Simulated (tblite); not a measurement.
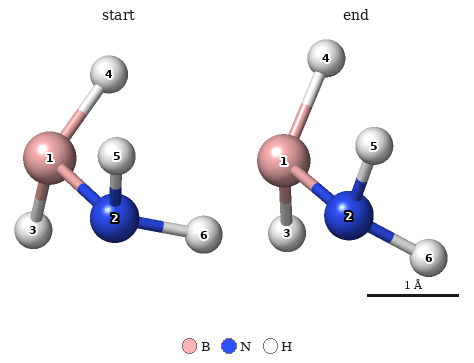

The structure of BNH4 (charge −1, multiplicity 2) before (left) and after (right) a relaxation, at one scale.

Style: ball-and-stick. Shown from a free direction.

These are results of GFN2-xTB geometry optimisation, gas phase in tblite 0.8.0, not measurements. 

> Summarise the run.

The energy falls by 4.26 kcal/mol in 35 geometry steps. The atom that moves furthest after the best rigid fit is H6 (0.31 Å). Largest moves by element: H 0.31 Å, N 0.09 Å, B 0.05 Å. Some distances before and after: B1–H4 1.207 → 1.273 Å, B1–H3 1.192 → 1.250 Å, B1–N2 1.517 → 1.573 Å, N2–H5 1.041 → 1.021 Å. Among the angles between lasting bonds that change: B1–N2–H6 107.8° → 111.5°, H5–N2–H6 107.9° → 104.9°, N2–B1–H4 110.1° → 113.0°. Among other motions, groups turn about B1–N2 by about 30°. The run took 0.11 s on 1 thread of Arm Neoverse N1, on a shared host.
